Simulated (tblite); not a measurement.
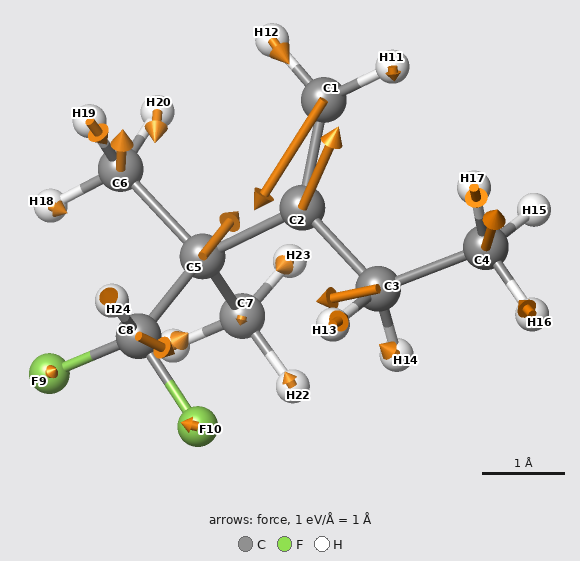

Starting geometry of C8H14F2 with the computed forces as orange arrows. A ball-and-stick model, seen at a tilt.

Method: GFN2-xTB geometry optimisation, gas phase (tblite). 

### Is this structure relaxed? If not, where do the atoms go?

It isn't relaxed: the largest force vector, on a C atom, is 1.67 eV/Å. The final displacements follow the starting forces only in part (cosine between the two patterns 0.30). The energy falls by 0.149 eV in 40 geometry steps. The largest moves after the best rigid fit, 0.10 Å, are those of H atoms. By element the largest moves are H 0.10 Å, F 0.09 Å, C 0.06 Å. Near-neighbour distances that change, for instance: C–C 1.541 → 1.509 Å, C–C 1.355 → 1.324 Å, C–C 1.553 → 1.528 Å, C–H 1.088 → 1.074 Å. Bond angles that change, for instance: C–C–C 118.0° → 115.3°, C–C–C 106.4° → 108.7°, C–C–C 112.3° → 110.2°. The run took 0.56 s on 1 thread of Arm Neoverse N1, with other jobs on the host.
